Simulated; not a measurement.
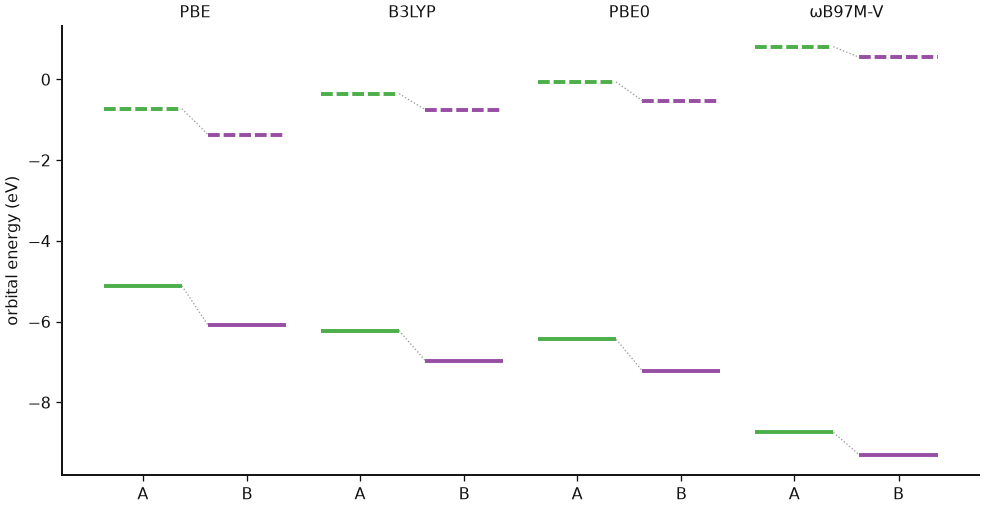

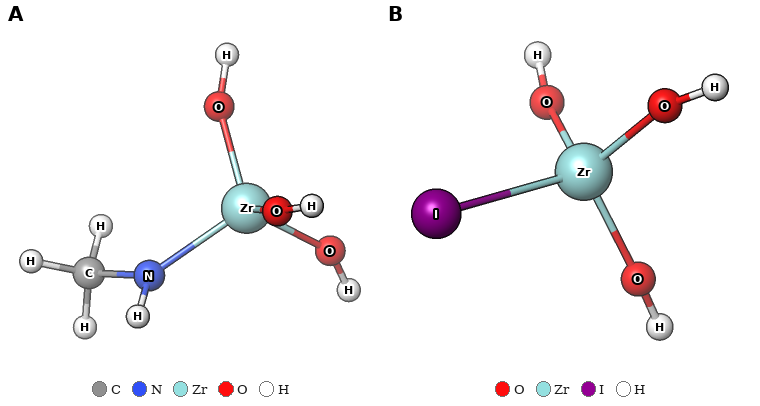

One change: A, CH₇NO₃Zr (SMILES C[NH][Zr]([OH])([OH])[OH]), becomes B, ZrH₃O₃I (SMILES [OH][Zr]([OH])([OH])[I]). CH₄N (bound through N) on Zr is replaced by I. HOMO (solid) and LUMO (dashed) computed in def2-TZVPP at PBE0-D4/def2-TZVP geometries, both minima by their frequencies, gas phase. Empty levels above zero depend strongly on the basis.

**What does the change do to HOMO and LUMO?**

PBE: the HOMO falls by 0.97 eV, the LUMO falls by 0.64 eV, and the separation goes from 4.39 to 4.72 eV. B3LYP: the HOMO falls by 0.74 eV, the LUMO falls by 0.39 eV, and the separation goes from 5.87 to 6.22 eV. PBE0: the HOMO falls by 0.78 eV, the LUMO falls by 0.46 eV, and the separation goes from 6.38 to 6.69 eV. ωB97M-V: the HOMO falls by 0.56 eV, the LUMO falls by 0.27 eV, and the separation goes from 9.56 to 9.85 eV.

**Do the functionals agree on the effect?**

They agree on the direction for both levels; the HOMO shift lies between −0.97 and −0.56 eV and the LUMO shift between −0.64 and −0.27 eV, while the separations themselves differ by up to 5.2 eV between functionals.

Note: core potentials past krypton; spin-orbit coupling is left out, and with I it can shift these values; one conformer of each flexible molecule.
